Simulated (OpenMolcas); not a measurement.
# A workflow on [NH3]+ (SMILES [NH3+])

We compute a series of 9 runs (ROHF/pcseg-0, CASSCF(7,7)/pcseg-0, CASPT2(7,7)/pcseg-0, CASPT2[IPEA 0](7,7)/pcseg-0, SC-NEVPT2(7,7)/pcseg-0, PC-NEVPT2(7,7)/pcseg-0, MC-PDFT[tPBE](7,7)/pcseg-0, MRCI(7,7)/pcseg-0, and more) of [NH3]+. 

The calculation is run with OpenMolcas 26.06.

**1. The molecule**

[NH3]+: 4 atoms, total charge +1, spin state doublet. As SMILES, `[NH3+]`. The N1–H2 distance was set to 2.569 Å, away from the relaxed value. At this shape a bond of the SMILES string is far longer than usual.

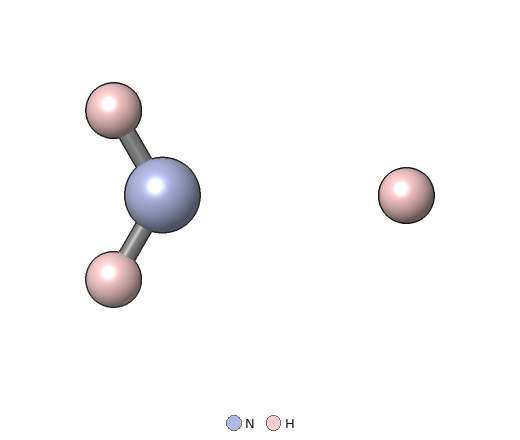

Viewed from a chosen angle; nitrogen light blue, hydrogen pink.

**2. A single-point energy at ROHF/pcseg-0 (run 1)**

step1.inp reads:

```
&gateway
baslib=$CurrDir
coord
4
angstrom
N       -0.765677       0.356064      -1.289737
H        0.510700      -0.238750       0.859300
H       -1.761277       0.117364      -1.379217
H       -0.281197       0.835964      -2.058567
basis=pcseg-0
group=NoSym
&seward
&scf
uhf
charge=1
spin=2
prorbitals=1 1
&rasscf
fileorb=$Project.UnaOrb
spin=2
nactel=1 0 0
inactive=4
ras2=1
outorbitals=Canonical
orblisting=Nothing
```

The basis set pcseg-0 is read from a file made from the Basis Set Exchange's data (not shown).

Run with:

```console
$ export MOLCAS_MEM=1860
$ pymolcas step1.inp > step1.log
```

The program printed, cut to the lines that bear on the results:

```text
--- Start Module: gateway ---
[...]
--- Stop Module: gateway /rc=_RC_ALL_IS_WELL_ ---
[...]
      Basis functions           15
[...]
--- Start Module: scf ---
[...]
       Convergence after  18 Iterations
[...]
::    Total SCF energy                                -55.5412348048
[...]
      Total spin, S                                     0.8901171726
[...]
--- Stop Module: scf /rc=_RC_ALL_IS_WELL_ ---
--- Start Module: rasscf ---
[...]
      Number of active orbitals                  1
[...]
      Spin quantum number                      0.5
[...]
      Active orbitals                            1
[...]
      Number of CSFs                             1
[...]
      Number of root(s) required                 1
[...]
      Convergence after 11 iterations
[...]
      printout of CI-coefficients larger than  0.05 for root  1
      energy=     -55.468389
      conf/sym  1     Coeff  Weight
             1  u   1.00000 1.00000
      Natural orbitals and occupation numbers for root  1
      sym 1:   1.000000
      ************************************************************************************************************************
      *                                                    Final results                                                     *
[...]
::    RASSCF root number  1 Total energy:    -55.46838872
[...]
      Total electronic charge=    9.000000
      Total            charge=    1.000000
[...]
      Dipole Moment (debye):
      Origin of the operator (angstrom)=   -0.7204    0.3351   -1.2133
                   X=  2.9252E+00               Y= -1.3585E+00               Z=  4.9285E+00           Total=  5.8900E+00
      Center of Charge (angstrom)
[...]
--- Stop Module: rasscf /rc=_RC_ALL_IS_WELL_ ---
[...]
```

Wall time 2.4 s (1 thread of Arm Neoverse V1, shared host); peak memory 0.37 GiB.

**3. The energy at CASSCF(7,7)/pcseg-0 (run 2)**

step2.inp reads:

```
>>> EXPORT MOLCAS_PRINT=2

&GATEWAY
  BasLib=$CurrDir
  Coord
  4
  angstrom
  N       -0.765677       0.356064      -1.289737
  H        0.510700      -0.238750       0.859300
  H       -1.761277       0.117364      -1.379217
  H       -0.281197       0.835964      -2.058567
  Basis=pcseg-0
  Group=NoSym

&SEWARD

&RASSCF
  FileOrb=$CurrDir/step1.RasOrb
  Spin=2
  Nactel=7 0 0
  Inactive=1
  Ras2=7
  OrbListing=Nothing
```

The basis set pcseg-0 is read from a file made from the Basis Set Exchange's data (not shown).

Run with:

```console
$ export MOLCAS_MEM=1860
$ pymolcas step2.inp > step2.log
```

The program printed, cut to the lines that bear on the results:

```text
--- Start Module: gateway ---
[...]
--- Stop Module: gateway /rc=_RC_ALL_IS_WELL_ ---
--- Start Module: seward ---
[...]
      Basis functions           15
--- Stop Module: seward /rc=_RC_ALL_IS_WELL_ ---
--- Start Module: rasscf ---
[...]
      Number of active orbitals                  7
[...]
      Spin quantum number                      0.5
[...]
      Active orbitals                            7
[...]
      Number of CSFs                           784
[...]
      Number of root(s) required                 1
[...]
      Convergence after 10 iterations
[...]
      printout of CI-coefficients larger than  0.05 for root  1
      energy=     -55.592795
      conf/sym  1111111     Coeff  Weight
             1  222u000  -0.81615 0.66610
             8  22udu00   0.32367 0.10476
            35  22uud00   0.18898 0.03571
            80  220u200  -0.40885 0.16716
           115  202u002  -0.05678 0.00322
           123  ud2u0ud   0.05137 0.00264
      Natural orbitals and occupation numbers for root  1
      sym 1:   1.982762   1.973973   1.509102   1.000000   0.490463   0.020976   0.022723
      ************************************************************************************************************************
      *                                                    Final results                                                     *
[...]
::    RASSCF root number  1 Total energy:    -55.59279538
[...]
      Total electronic charge=    9.000000
      Total            charge=    1.000000
[...]
      Dipole Moment (debye):
      Origin of the operator (angstrom)=   -0.7204    0.3351   -1.2133
                   X= -2.7069E-01               Y=  1.3018E-01               Z= -4.5274E-01           Total=  5.4332E-01
      Center of Charge (angstrom)
[...]
--- Stop Module: rasscf /rc=_RC_ALL_IS_WELL_ ---
[...]
```

Run time: 1.9 s. Hardware: 1 thread of Arm Neoverse V1, shared host; peak memory 0.37 GiB.

**4. A single-point energy at CASPT2(7,7)/pcseg-0 (run 3)**

step3.input reads:

```
&GATEWAY
BasLib=$CurrDir
Coord
4
angstrom
N       -0.765677       0.356064      -1.289737
H        0.510700      -0.238750       0.859300
H       -1.761277       0.117364      -1.379217
H       -0.281197       0.835964      -2.058567
Basis=pcseg-0
Group=NoSym
&SEWARD
&RASSCF
FileOrb=$CurrDir/step2.RasOrb
Spin=2
Nactel=7 0 0
Inactive=1
Ras2=7
OrbListing=Nothing
&CASPT2
IPEA=0.25
Imaginary=0.1
Frozen=1
```

The basis set pcseg-0 is read from a file made from the Basis Set Exchange's data (not shown).

Run with:

```console
$ export MOLCAS_MEM=1860
$ pymolcas step3.input > step3.log
```

The program printed, cut to the lines that bear on the results:

```text
--- Start Module: gateway ---
[...]
--- Stop Module: gateway /rc=_RC_ALL_IS_WELL_ ---
[...]
      Basis functions           15
[...]
--- Start Module: rasscf ---
[...]
      Number of active orbitals                  7
[...]
      Spin quantum number                      0.5
[...]
      Active orbitals                            7
[...]
      Number of CSFs                           784
[...]
      Number of root(s) required                 1
[...]
      Convergence after  6 iterations
[...]
      printout of CI-coefficients larger than  0.05 for root  1
      energy=     -55.592795
      conf/sym  1111111     Coeff  Weight
             1  222u000  -0.81614 0.66609
             8  22udu00   0.32367 0.10476
            35  22uud00   0.18898 0.03571
            80  220u200  -0.40886 0.16717
           115  202u002  -0.05678 0.00322
           123  ud2u0ud   0.05137 0.00264
      Natural orbitals and occupation numbers for root  1
      sym 1:   1.982761   1.973971   1.509082   1.000000   0.490484   0.020978   0.022724
      ************************************************************************************************************************
      *                                                    Final results                                                     *
[...]
::    RASSCF root number  1 Total energy:    -55.59279538
[...]
      Total electronic charge=    9.000000
      Total            charge=    1.000000
[...]
      Dipole Moment (debye):
      Origin of the operator (angstrom)=   -0.7204    0.3351   -1.2133
                   X= -2.7075E-01               Y=  1.3020E-01               Z= -4.5283E-01           Total=  5.4342E-01
      Center of Charge (angstrom)
[...]
--- Stop Module: rasscf /rc=_RC_ALL_IS_WELL_ ---
--- Start Module: caspt2 ---
[...]
 ###    WARNING: User changed nr of frozen orbitals.                         ###
 ###############################################################################
[...]
      E2 (Variational):          -0.0308118987
      Total energy:             -55.6236072788
[...]
      Reference weight:           0.99041
[...]
::    CASPT2 Root  1     Total energy:    -55.62360728
[...]
--- Stop Module: caspt2 /rc=_RC_ALL_IS_WELL_ ---
[...]
```

It took 2.1 s on 1 thread of Arm Neoverse V1, shared host; peak memory 0.37 GiB.

Runs 4 to 8 aren't shown in full; the table further down has their settings and results.

**5. The energy at MRACPF(7,7)/pcseg-0 (run 9)**

step9.input reads:

```
* H3N MR-ACPF

&gateway
  baslib = $CurrDir
  coord
  4
  angstrom
  N       -0.765677       0.356064      -1.289737
  H        0.510700      -0.238750       0.859300
  H       -1.761277       0.117364      -1.379217
  H       -0.281197       0.835964      -2.058567
  basis = pcseg-0
  group = NoSym

&seward

&rasscf
  fileorb = $CurrDir/step2.RasOrb
  spin = 2
  nactel = 7 0 0
  inactive = 1
  ras2 = 7
  orblisting = Nothing

&motra
  lumorb
  frozen = 1

&guga
  electrons = 7
  spin = 2
  inactive = 0
  active = 7
  ciall = 1

&mrci
  acpf
```

The basis set pcseg-0 is read from a file made from the Basis Set Exchange's data (not shown).

Run with:

```console
$ export MOLCAS_MEM=1860
$ pymolcas step9.input > step9.log
```

The program printed, cut to the lines that bear on the results:

```text
--- Start Module: gateway ---
[...]
--- Stop Module: gateway /rc=_RC_ALL_IS_WELL_ ---
[...]
      Basis functions           15
[...]
      Number of active orbitals                  7
[...]
      Spin quantum number                      0.5
[...]
      Active orbitals                            7
[...]
      Number of CSFs                           784
[...]
      Number of root(s) required                 1
[...]
      Convergence after  6 iterations
[...]
      printout of CI-coefficients larger than  0.05 for root  1
      energy=     -55.592795
      conf/sym  1111111     Coeff  Weight
             1  222u000  -0.81614 0.66609
             8  22udu00   0.32367 0.10476
            35  22uud00   0.18898 0.03571
            80  220u200  -0.40886 0.16717
           115  202u002  -0.05678 0.00322
           123  ud2u0ud   0.05137 0.00264
      Natural orbitals and occupation numbers for root  1
      sym 1:   1.982761   1.973971   1.509082   1.000000   0.490484   0.020978   0.022724
      ************************************************************************************************************************
      *                                                    Final results                                                     *
[...]
::    RASSCF root number  1 Total energy:    -55.59279538
[...]
      Dipole Moment (debye):
      Origin of the operator (angstrom)=   -0.7204    0.3351   -1.2133
                   X= -2.7075E-01               Y=  1.3020E-01               Z= -4.5283E-01           Total=  5.4342E-01
      Center of Charge (angstrom)
[...]
      *** WARNING: Default frozen orbitals is overwritten by user input.
      *** Default values:   1
[...]
--- Start Module: guga ---
[...]
--- Stop Module: guga /rc=_RC_ALL_IS_WELL_ ---
--- Start Module: mrci ---
[...]
       USE THE DEFAULT ACPF G-VALUE GFAC=  0.28571428571428570
[...]
      Total electronic charge=    9.000000
      Total            charge=    1.000000
[...]
  ACPF State   1     Total energy:    -55.62834496
[...]
--- Stop Module: mrci /rc=_RC_ALL_IS_WELL_ ---
[...]
```

It took 5.4 s on 1 thread of Arm Neoverse V1, shared host; peak memory 0.37 GiB.

**6. The series**

| run | level | active rule | inactive | energy (Eh) | wall time |
| --- | --- | --- | --- | --- | --- |
| 1 | ROHF/pcseg-0 | – | – | -55.468389 | 2.4 s |
| 2 | CASSCF(7,7)/pcseg-0 | full valence | 1 | -55.592795 | 1.9 s |
| 3 | CASPT2(7,7)/pcseg-0 | full valence | 1 | -55.623607 | 2.1 s |
| 4 | CASPT2[IPEA 0](7,7)/pcseg-0 | full valence | 1 | -55.624749 | 2.1 s |
| 5 | SC-NEVPT2(7,7)/pcseg-0 | full valence | 1 | -55.621545 | 2.2 s |
| 6 | PC-NEVPT2(7,7)/pcseg-0 | full valence | 1 | -55.622581 | 2.2 s |
| 7 | MC-PDFT[tPBE](7,7)/pcseg-0 | full valence | 1 | -55.752461 | 2.2 s |
| 8 | MRCI(7,7)/pcseg-0 | full valence | 1 | -55.628015 | 5.7 s |
| 9 | MRACPF(7,7)/pcseg-0 | full valence | 1 | -55.628345 | 5.4 s |

**7. Results**

```
                                quantity         value
run 9, MRACPF(7,7)/pcseg-0: total energy  -55.62834 Eh
```

**Reading.** Below the ROHF energy at the same shape and in the same basis (pcseg-0): CASSCF(7,7) -124.4 mEh; CASPT2(7,7) -155.2 mEh; CASPT2[IPEA 0](7,7) -156.4 mEh; SC-NEVPT2(7,7) -153.2 mEh; PC-NEVPT2(7,7) -154.2 mEh; MRCI(7,7) -159.6 mEh. Active-space methods hold only the correlation inside their space unless a perturbation or CI step follows. All runs together took 26 s, the longest 5.7 s.
